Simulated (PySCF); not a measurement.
# Geometry relaxation of C5H12BrO3Si (charge −1)

System: C5H12BrO3Si, charge −1, SMILES C=C[Si-](Br)(OC)(OC)OC.
Method: PBE0-D3(BJ)/ma-def2-SVP geometry optimisation, gas phase (PySCF 2.14.0).

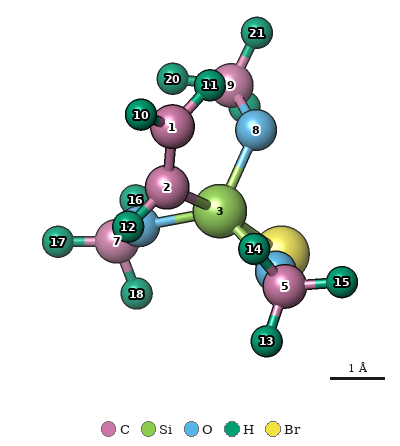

The starting structure (ball-and-stick view, seen at an oblique angle; atoms are numbered from 1 in the order of the input). Bond lengths as drawn: Br–Si 2.46 Å, C–C 1.32 Å, C–H 1.08 to 1.10 Å, C–O 1.38 to 1.39 Å, C–Si 1.95 Å and O–Si 1.66 to 1.67 Å.

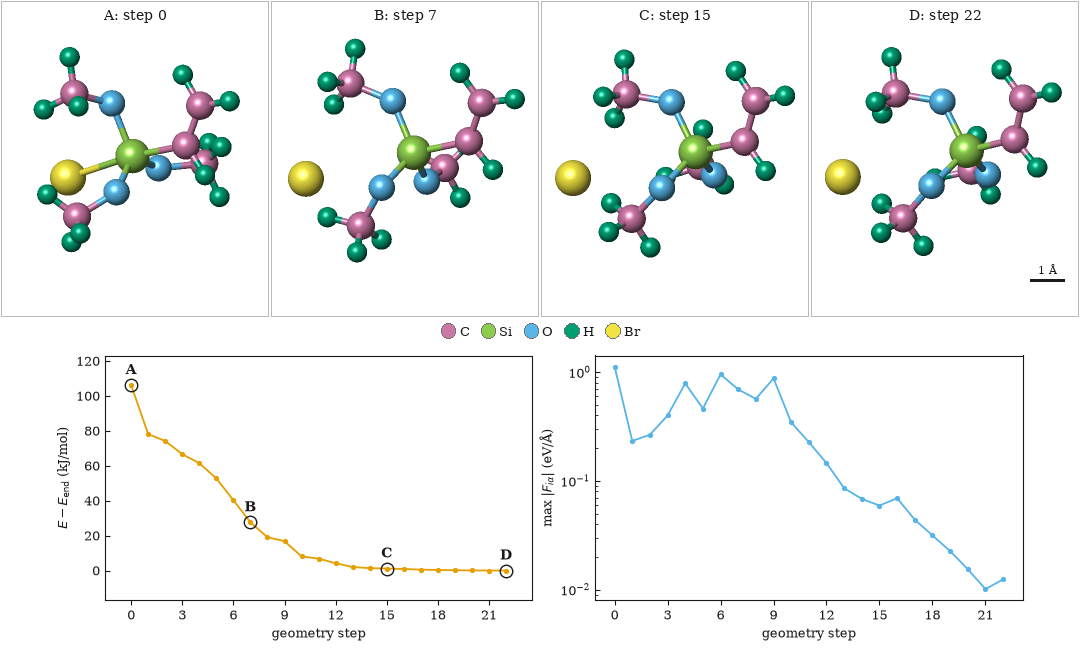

Frames of the relaxation (ball-and-stick view, seen at a tilt) above the curves, on which the letters mark them (steps are counted from 0).

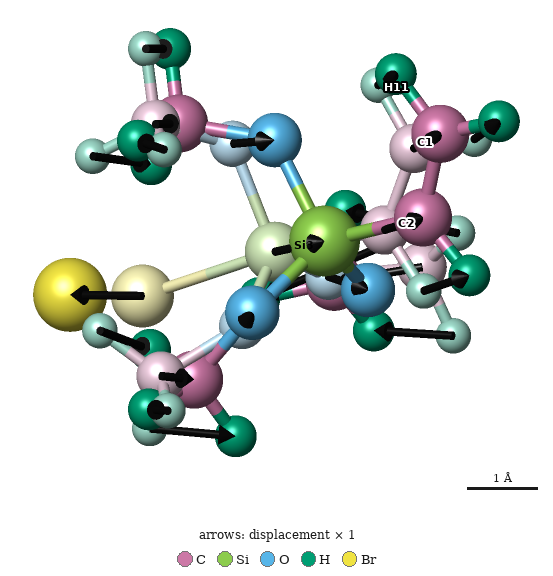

Start (faint) and end (solid) with the displacements as black arrows, at true length (ball-and-stick view, seen at a tilt). The two geometries are laid on each other by the best rigid fit. The atom that moves furthest after the best rigid fit is H15 (2.77 Å). By element the largest moves are H 2.77 Å, C 1.29 Å, Br 1.27 Å, Si 1.13 Å, O 1.10 Å. Among the contacts that change: Si3–Br22 2.458 → 4.795 Å, C2–Si3 1.953 → 1.858 Å, O4–C5 1.376 → 1.413 Å, O6–C7 1.387 → 1.414 Å. Bonds break: Si3–Br22 (2.46 → 4.79 Å). Among the angles that change: C2–Si3–O6 85.8° → 107.7°, O4–Si3–O6 127.4° → 110.7°, C2–Si3–O8 96.7° → 107.2°. Over 22 geometry steps the energy falls by 106.2 kJ/mol. Largest force component: 1.1 eV/Å at the start, 0.012 eV/Å at the end. (Atoms are counted from 1 in the order of the input.)

These pictures come from the run below.

## The input
```
{"job": {"xc": "PBE0", "basis": "ma-def2-SVP", "d3": "d3bj", "grid": 1, "kind": "geom"}, "charge": -1, "multiplicity": 1}
C      0.584604     0.334358     2.368887
C      0.752207    -0.383109     1.271613
Si     0.149117     0.102906    -0.521466
O      1.631028     0.457972    -1.186731
C      2.820814     0.553708    -0.502366
O     -0.636370    -1.369784    -0.523713
C     -1.530536    -1.962015    -1.402957
O     -0.741988     1.441248    -0.070572
C     -2.120731     1.403180    -0.071954
H      0.907914     0.015178     3.356968
H      0.112063     1.304421     2.328161
H      1.233248    -1.354023     1.382809
H      3.498461    -0.247336    -0.823749
H      2.666346     0.475114     0.577036
H      3.288435     1.518581    -0.726802
H     -2.403604    -1.325094    -1.582838
H     -1.865439    -2.900664    -0.948846
H     -1.067586    -2.177701    -2.370650
H     -2.514868     1.333546    -1.094726
H     -2.495064     0.543598     0.498629
H     -2.495048     2.323669     0.385675
Br    -0.472502     0.515808    -2.863308
```

The first line tells a small driver script what to run in PySCF; the rest is the geometry in Å.

Launched with:
```bash
OMP_NUM_THREADS=1 python <driver script> task.json out
```

## What the program printed
```
step   0  E = -3285.63573481  max force = 0.021844
step   1  E = -3285.64641204  max force = 0.004528
step   2  E = -3285.64791337  max force = 0.005161
step   3  E = -3285.65078702  max force = 0.007763
step   4  E = -3285.65275136  max force = 0.015307
step   5  E = -3285.65608193  max force = 0.008998
step   6  E = -3285.66083561  max force = 0.018505
step   7  E = -3285.66565560  max force = 0.013480
step   8  E = -3285.66889847  max force = 0.011033
step   9  E = -3285.66975452  max force = 0.017034
step  10  E = -3285.67308403  max force = 0.006708
step  11  E = -3285.67356460  max force = 0.004415
step  12  E = -3285.67456985  max force = 0.002833
step  13  E = -3285.67539319  max force = 0.001665
step  14  E = -3285.67564384  max force = 0.001326
step  15  E = -3285.67573109  max force = 0.001154
step  16  E = -3285.67582700  max force = 0.001345
step  17  E = -3285.67596400  max force = 0.000853
step  18  E = -3285.67604828  max force = 0.000612
step  19  E = -3285.67610185  max force = 0.000440
step  20  E = -3285.67614299  max force = 0.000300
step  21  E = -3285.67616078  max force = 0.000197
step  22  E = -3285.67616911  max force = 0.000241
optimisation converged
```

## Trajectory as extended XYZ (Å, eV, eV/Å), 5 of the 23 frames kept, from step=0 to step=22
```
22
Properties=species:S:1:pos:R:3:forces:R:3 step=0 energy=-89406.70230
C     0.5846    0.3344    2.3689   -0.0478   0.2415   0.7124
C     0.7522   -0.3831    1.2716    0.0066   0.0536  -1.1185
Si    0.1491    0.1029   -0.5215    0.4103  -0.2207   0.9491
O     1.6310    0.4580   -1.1867    0.6070   0.0271  -0.1903
C     2.8208    0.5537   -0.5024    0.0952  -0.0339  -0.0464
O    -0.6364   -1.3698   -0.5237   -0.4290  -0.6238  -0.1468
C    -1.5305   -1.9620   -1.4030    0.1107  -0.0359   0.1858
O    -0.7420    1.4412   -0.0706   -0.0494   0.4954   0.2616
C    -2.1207    1.4032   -0.0720    0.0891   0.0794  -0.0145
H     0.9079    0.0152    3.3570    0.1115  -0.2312   0.4107
H     0.1121    1.3044    2.3282   -0.2885   0.5842  -0.0697
H     1.2332   -1.3540    1.3828    0.2099  -0.4274   0.0762
H     3.4985   -0.2473   -0.8237    0.3432  -0.1903  -0.0309
H     2.6663    0.4751    0.5770    0.2418   0.0444   0.3624
H     3.2884    1.5186   -0.7268    0.2644   0.2898  -0.0132
H    -2.4036   -1.3251   -1.5828   -0.2586   0.0822  -0.1467
H    -1.8654   -2.9007   -0.9488   -0.1486  -0.3231   0.1156
H    -1.0676   -2.1777   -2.3706    0.0357  -0.0650  -0.2914
H    -2.5149    1.3336   -1.0947   -0.1721   0.0138  -0.2867
H    -2.4951    0.5436    0.4986   -0.2717  -0.2084   0.2415
H    -2.4950    2.3237    0.3857   -0.2356   0.2588   0.1631
Br   -0.4725    0.5158   -2.8633   -0.6240   0.1895  -1.1233
22
Properties=species:S:1:pos:R:3:forces:R:3 step=6 energy=-89407.38533
C     0.2322   -0.3028    2.9652   -0.0544   0.1241   0.0294
C     0.5744   -0.7936    1.7701    0.0400  -0.1168  -0.3498
Si   -0.1288   -0.2520    0.1138   -0.3257  -0.1294  -0.7249
O     1.1006   -0.1429   -1.0018   -0.2258  -0.1140   0.5304
C     2.2786    0.5798   -0.9859    0.2094   0.2238  -0.0289
O    -1.0520   -1.4560   -0.5599   -0.0795   0.2857   0.9516
C    -1.0515   -1.9951   -1.8451    0.3095  -0.0973  -0.3975
O    -0.9692    1.1048    0.5214    0.3795  -0.2398   0.2707
C    -1.9680    1.9726    0.0683    0.0698  -0.0652  -0.3569
H     0.6734   -0.6618    3.9021    0.0321  -0.0428   0.0084
H    -0.5119    0.4959    3.0496   -0.0175   0.0258  -0.0217
H     1.3343   -1.5880    1.7372   -0.0293  -0.0255   0.0258
H     3.0884   -0.0412   -1.4101   -0.0005   0.0473  -0.0047
H     2.5855    0.8788    0.0352    0.0173   0.0183   0.0245
H     2.1917    1.4923   -1.6020   -0.0630  -0.0190  -0.0116
H    -1.7448   -1.4535   -2.5055   -0.0166   0.0686  -0.0133
H    -1.3346   -3.0613   -1.7894   -0.0645   0.0210   0.0697
H    -0.0492   -1.9227   -2.3038   -0.0991   0.0279  -0.0230
H    -1.8782    2.1584   -1.0201   -0.0294  -0.0705   0.0742
H    -2.9651    1.5486    0.2825    0.0003   0.0007  -0.0476
H    -1.8720    2.9256    0.6167    0.0028  -0.0235  -0.0194
Br   -1.0702    1.2881   -3.5523   -0.0555   0.1004   0.0145
22
Properties=species:S:1:pos:R:3:forces:R:3 step=11 energy=-89407.73170
C     0.2867   -0.9041    3.0536   -0.0115   0.0317   0.0158
C     0.5950   -1.2873    1.8091   -0.0776  -0.0141  -0.0549
Si   -0.0448   -0.4582    0.2667   -0.0380   0.0963   0.0431
O     1.2372   -0.1942   -0.7350    0.1482  -0.0332  -0.0676
C     1.8584    1.0012   -1.1340   -0.0124   0.0468   0.0647
O    -1.0853   -1.4688   -0.5227    0.0405  -0.0437   0.2270
C    -1.1578   -1.6610   -1.9145    0.0844  -0.1646  -0.2228
O    -0.7749    0.9243    0.7983    0.0150   0.0795   0.0495
C    -1.6527    1.7940    0.1131    0.0452  -0.0116  -0.0991
H     0.7027   -1.3956    3.9416    0.0028  -0.0144   0.0005
H    -0.3984   -0.0671    3.2284    0.0133   0.0016  -0.0023
H     1.2955   -2.1237    1.6785   -0.0266  -0.0109  -0.0019
H     2.7777    0.7507   -1.6854    0.0293  -0.0586   0.0193
H     2.1378    1.6150   -0.2563   -0.0209   0.0231  -0.0661
H     1.2094    1.5800   -1.8127   -0.0805   0.0033  -0.0034
H    -1.6074   -0.8001   -2.4316   -0.0294   0.0931  -0.0058
H    -1.7566   -2.5678   -2.1057   -0.0018   0.0442   0.0213
H    -0.1517   -1.8016   -2.3469   -0.0574   0.0010  -0.0067
H    -1.4111    1.8902   -0.9637   -0.0364  -0.0719   0.0528
H    -2.6936    1.4394    0.2135    0.0144  -0.0003  -0.0329
H    -1.5818    2.7937    0.5717    0.0079  -0.0270   0.0458
Br   -0.9229    1.7539   -3.6200   -0.0084   0.0300   0.0236
22
Properties=species:S:1:pos:R:3:forces:R:3 step=16 energy=-89407.79327
C     0.2782   -1.1188    3.0769   -0.0050   0.0004  -0.0021
C     0.5888   -1.4673    1.8226    0.0027   0.0156  -0.0055
Si    0.0899   -0.4881    0.3234   -0.0486  -0.0692   0.0025
O     1.4518   -0.0668   -0.5129    0.0300  -0.0142   0.0172
C     1.7352    1.1439   -1.1799   -0.0044   0.0264   0.0024
O    -0.8588   -1.4834   -0.5967   -0.0069   0.0148  -0.0021
C    -1.0314   -1.4311   -1.9983   -0.0114   0.0012  -0.0362
O    -0.7341    0.8372    0.8686    0.0204   0.0569  -0.0056
C    -1.6970    1.5886    0.1552   -0.0071  -0.0049  -0.0108
H     0.5816   -1.7188    3.9436    0.0027   0.0013   0.0001
H    -0.2985   -0.2104    3.2822   -0.0020  -0.0022  -0.0050
H     1.1657   -2.3884    1.6636    0.0084   0.0124   0.0000
H     2.7766    1.1001   -1.5357   -0.0025   0.0032  -0.0025
H     1.6349    2.0057   -0.4980    0.0171   0.0060   0.0250
H     1.0646    1.3177   -2.0397   -0.0200  -0.0255  -0.0230
H    -1.2004   -0.4073   -2.3776    0.0092   0.0086   0.0017
H    -1.9061   -2.0484   -2.2590    0.0170  -0.0030   0.0115
H    -0.1473   -1.8433   -2.5152   -0.0030   0.0036   0.0036
H    -1.3906    1.8157   -0.8825    0.0025  -0.0087   0.0075
H    -2.6587    1.0479    0.1167   -0.0015  -0.0013   0.0010
H    -1.8538    2.5399    0.6871   -0.0001  -0.0080   0.0178
Br   -1.0944    2.0994   -3.5679    0.0026  -0.0136   0.0024
22
Properties=species:S:1:pos:R:3:forces:R:3 step=22 energy=-89407.80257
C     0.1144   -0.9960    3.1258    0.0003  -0.0001  -0.0004
C     0.5417   -1.3566    1.9100   -0.0037  -0.0024   0.0006
Si    0.1069   -0.4360    0.3562    0.0079   0.0086   0.0116
O     1.5230   -0.0706   -0.4170    0.0054  -0.0038  -0.0009
C     1.7913    1.0623   -1.2181   -0.0017   0.0043   0.0011
O    -0.8267   -1.4345   -0.5754   -0.0004   0.0016  -0.0124
C    -0.8981   -1.4436   -1.9877   -0.0042  -0.0006   0.0020
O    -0.7174    0.9244    0.8075   -0.0008  -0.0030  -0.0017
C    -1.7736    1.5513    0.1080   -0.0001   0.0003   0.0021
H     0.3844   -1.5529    4.0315   -0.0005   0.0001   0.0004
H    -0.5266   -0.1174    3.2579    0.0009   0.0005  -0.0002
H     1.1864   -2.2413    1.8226   -0.0009  -0.0013   0.0004
H     2.7800    0.9232   -1.6829   -0.0019   0.0001  -0.0007
H     1.8217    1.9778   -0.6023    0.0009   0.0020   0.0035
H     1.0400    1.2121   -2.0144    0.0012  -0.0021  -0.0015
H    -1.1145   -0.4466   -2.4128    0.0008  -0.0017   0.0012
H    -1.7015   -2.1364   -2.2827    0.0004  -0.0030   0.0010
H     0.0500   -1.8026   -2.4250   -0.0004   0.0008   0.0005
H    -1.4821    1.8581   -0.9126   -0.0002  -0.0010  -0.0011
H    -2.6453    0.8786    0.0276    0.0000   0.0008   0.0000
H    -2.0741    2.4445    0.6777   -0.0007   0.0012  -0.0004
Br   -1.0355    2.0230   -3.5980   -0.0023  -0.0013  -0.0052
```

## Summary

- outcome: converged
- total energy: −3285.676169 hartree
- point group: C1
- hardware: 1 CPU thread, shared host
- wall time: 16 min
- peak memory: 1.7 GiB

Hardware: one thread of Intel Xeon Platinum 8488C. The machine was shared with other jobs.
